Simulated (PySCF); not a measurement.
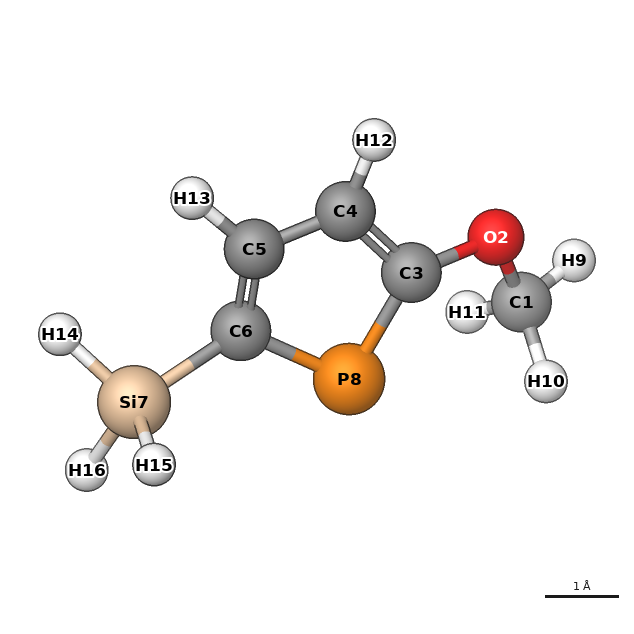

Charge −1, singlet. Geometry: a frame of a GFN2-xTB molecular-dynamics simulation, not a minimum.

Q: How are the neighbours of atom 7 arranged?

A: Si7 has 4 neighbours (C6 at 1.86, H14 at 1.39, H15 at 1.59, H16 at 1.61 Å); the arrangement is tetrahedral.

Q: How are the neighbours of atom 8 arranged?

A: P8 has 2 neighbours (C3 at 1.80, C6 at 1.73 Å); the arrangement is bent.

Q: What is the geometry at C4?

A: C4 has 3 neighbours (C3 at 1.39, C5 at 1.36, H12 at 1.13 Å); the arrangement is trigonal planar.

Q: Describe the coordination of atom 2.

A: O2 has 2 neighbours (C1 at 1.33, C3 at 1.46 Å); the arrangement is bent.

Q: What is the dihedral angle C4–C5–C6–Si7?

A: 162° in size, that is anti.

Time and hardware: the PBE0/pcSseg-1 NMR shielding run behind this (16 atoms in its input) took 34 s of wall time on one thread (processor not recorded).
